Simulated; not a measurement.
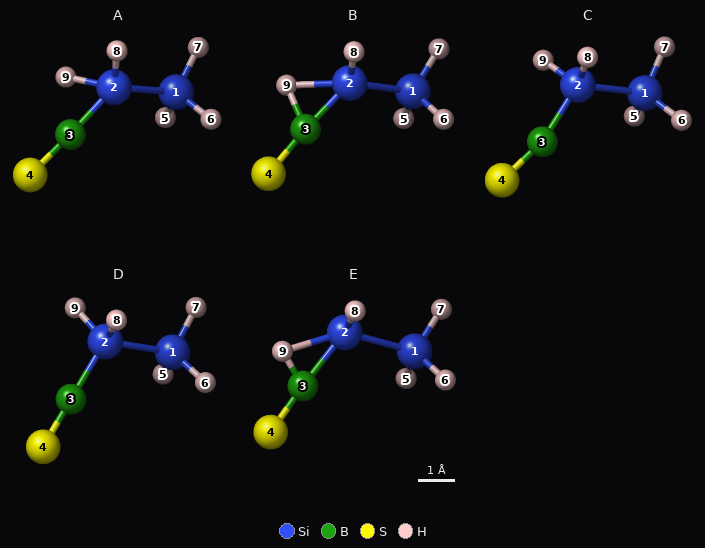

5 geometries from one relaxation of BSi2H5S, in shuffled order. Style: ball-and-stick. Shown at a tilt.

The run was meant to prepare an end point of a later path (hydrogen shift) calculation, from a guessed geometry; whether the relaxed structure still is that end point isn't judged here.

Level of theory: RKS PBE/STO-3G. Settings: no spin polarisation; force threshold 0.02 eV/Å; at most 50 steps.

### Order the frames from highest to lowest energy.

E, B, A, C, D. They are steps 0, 3, 6, 9, 13, at +404.5 kJ/mol, +270.4 kJ/mol, +135.6 kJ/mol, +15.5 kJ/mol relative to the last. After 13 geometry steps the energy has fallen by 404.5 kJ/mol. Largest force component: 3.6 eV/Å at the start, 0.0024 eV/Å at the end. The atom that moves furthest after the best rigid fit is H9 (1.78 Å). Largest moves by element: H 1.78 Å, S 0.55 Å, B 0.44 Å, Si 0.33 Å. Some distances before and after: B3–H9 1.170 → 2.773 Å, Si2–H9 1.905 → 1.459 Å, Si1–Si2 2.323 → 2.260 Å, B3–S4 1.602 → 1.581 Å. Bonds break: B3–H9 (1.17 → 2.77 Å). Bond angles that change, for instance: Si2–B3–S4 176.7° → 179.5°. The run took 24 s on 1 thread of Arm Neoverse V2, with other jobs on the host, peak memory 0.12 GiB.

Limits of the set-up: STO-3G is a minimal basis, so the numbers are rough.
